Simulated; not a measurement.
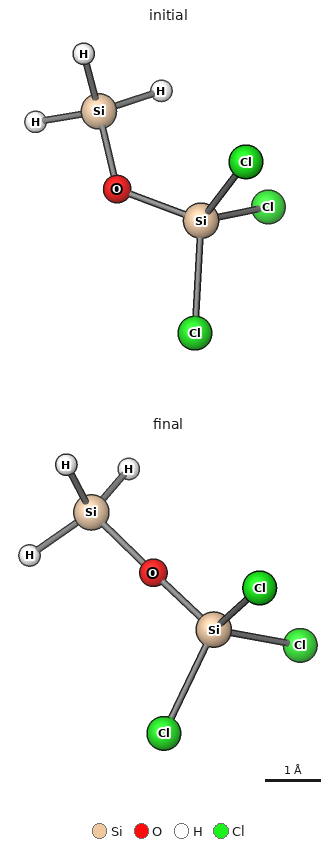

The structure of Si$_{2}$H$_{3}$OCl$_{3}$ before (top) and after (bottom) a relaxation, at one scale.

A ball-and-stick model, seen from a free direction.

The run prepares the start of a later molecular dynamics calculation, from a guessed geometry.

All numbers below come from RKS r2SCAN-D4/6-31G.

The input:
```yaml
crystal:
  periodic: [false, false, false]
  atoms:
    - { symbol: Si, position_ang: [0.0, 0.0, 0.0] }
    - { symbol: O, position_ang: [0.0, 0.0, 1.68] }
    - { symbol: Si, position_ang: [-1.3147, -0.4067, 2.6436] }
    - { symbol: H, position_ang: [-2.239, -1.2403, 1.8804] }
    - { symbol: H, position_ang: [-0.8506, -1.1432, 3.8157] }
    - { symbol: H, position_ang: [-1.9987, 0.8095, 3.0733] }
    - { symbol: Cl, position_ang: [2.0086, 0.0, -0.7093] }
    - { symbol: Cl, position_ang: [-1.0032, 1.7381, -0.7093] }
    - { symbol: Cl, position_ang: [-1.0032, -1.7381, -0.7093] }
basis:
  gaussian: { orbitals: "6-31G" }
hamiltonian:
  xc: r2scan
  dispersion: d4
relax:
  f_tol: 0.02
  max_steps: 40
```

Command:
```bash
dft run input.yaml --threads 2 --pin off --max-ram 3072MiB --backend cpu --events-out ev --progress --plain --runs-dir out
```

### What changed between the two?

Over 9 accepted moves (11 points after the start) the energy falls by 0.402 eV. The largest force component goes from 1.8 to 0.0018 eV/Å. The line search rejected the trial steps at points 6, 8 of the run, counted from 0. H4 moves most after the best rigid fit: 0.89 Å. By element the largest moves are H 0.89 Å, O 0.85 Å, Cl 0.85 Å, Si 0.23 Å. Near-neighbour distances that change, for instance: Si1–Si3 2.980 → 3.349 Å, Si1–O2 1.680 → 1.634 Å, Si3–H4 1.460 → 1.497 Å, O2–Si3 1.680 → 1.715 Å. Bond angles that change, for instance: Si1–O2–Si3 125.0° → 179.0°. Cost: 64 s on 2 threads of Arm Neoverse V2, with other jobs on the host, peak memory 0.16 GiB.

Limits of the set-up: the basis has no polarisation functions, which atoms past neon need.
